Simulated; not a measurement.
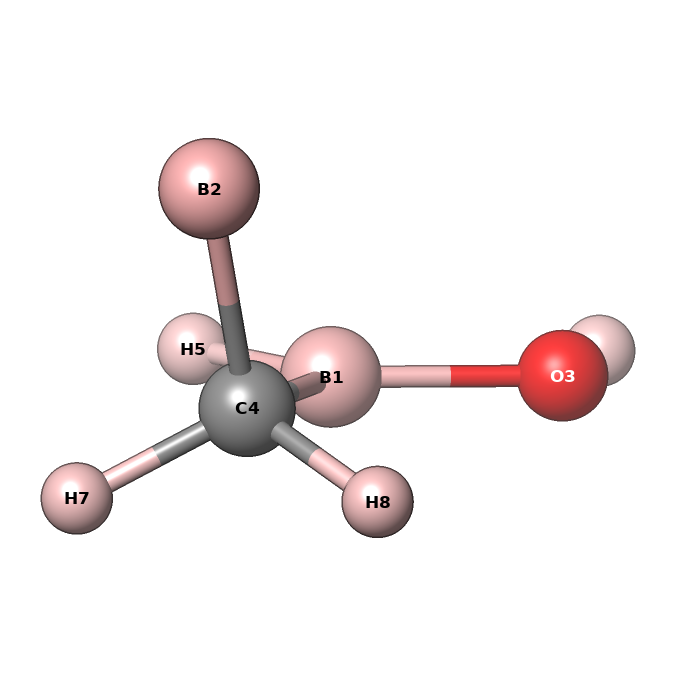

B1 lies behind C4. The molecule seen a little off the C4–B1 bond, C4 in front. Depth is shown by fading: the farther an atom, the more it takes the colour of the background. Computed geometry: PBE-D4/def2-SVP optimisation. No frequency run is at hand to confirm it as a minimum.

Question: What is the torsion angle B2–C4–B1–O3? The sign is positive where the front bond must turn clockwise to cover the back bond.

Answer: 91°, about perpendicular.

The calculation behind this (8 atoms in its input) took 26 s on 2 threads of Intel Xeon 6975P-C. The host was shared, and the program was a development build.
